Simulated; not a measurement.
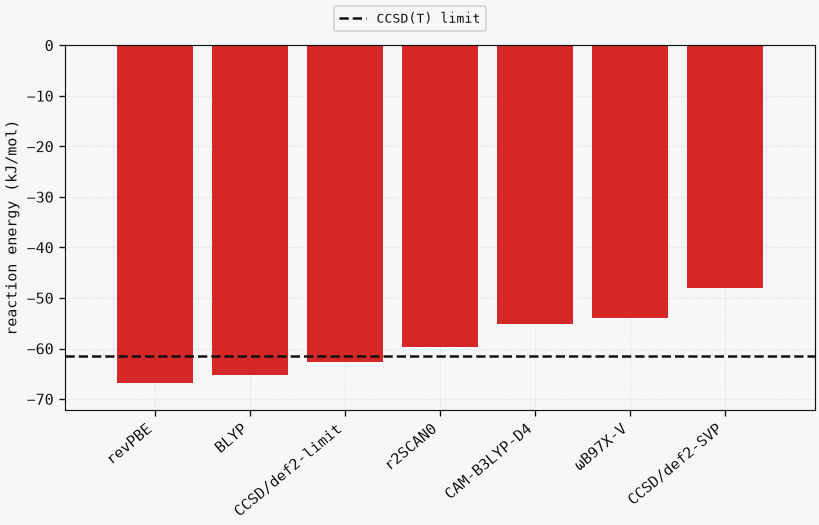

Electronic reaction energy of C₂H₉B₂N (BN(B)CC) + GaHF₂ ([F][GaH][F]) → C₂H₅F₂Ga (C[CH2][Ga]([F])[F]) + B₂NH₅ (BNB) (SMILES in brackets) at several levels (functionals in def2-TZVPP unless a basis is named), isolated molecules at PBE0-D4 triple-zeta geometries, minima by their frequencies, no zero-point or thermal terms. The line is frozen-core CCSD(T) at the basis limit (MP2 extrapolated from triple and quadruple zeta, plus CCSD(T) less MP2 in a smaller set). No dispersion term is added to revPBE, BLYP and r2SCAN0. The distance of CCSD/def2-SVP to the limit includes basis error. The limit lies 5.8 kJ/mol from CCSD(T)/def2-TZVPP, so the line itself is uncertain by a part of that.

What do zero-point energy and temperature add?

Answer. Zero-point change 4.6 kJ/mol; at 298.15 K and 1 bar the CCSD(T) limit plus thermal terms gives an enthalpy of reaction of −54.4 and a free energy of −60.1 kJ/mol (harmonic PBE0-D4 modes, ideal gas).

Give the values.

Answer.
| level | kJ/mol | less CCSD(T) limit |
| --- | --- | --- |
| revPBE | −66.8 | −5.5 |
| BLYP | −65.3 | −3.9 |
| CCSD/def2-limit | −62.6 | −1.2 |
| r2SCAN0 | −59.7 | 1.6 |
| CAM-B3LYP-D4 | −55.2 | 6.2 |
| ωB97X-V | −54.0 | 7.3 |
| CCSD/def2-SVP | −48.1 | 13.3 |
| CCSD(T) limit | −61.4 | 0.0 |

Known limits of this run: no scalar relativity up to krypton; outer-core shells are correlated without core-valence functions, which makes the correlated values less sure; one conformer of each flexible molecule.
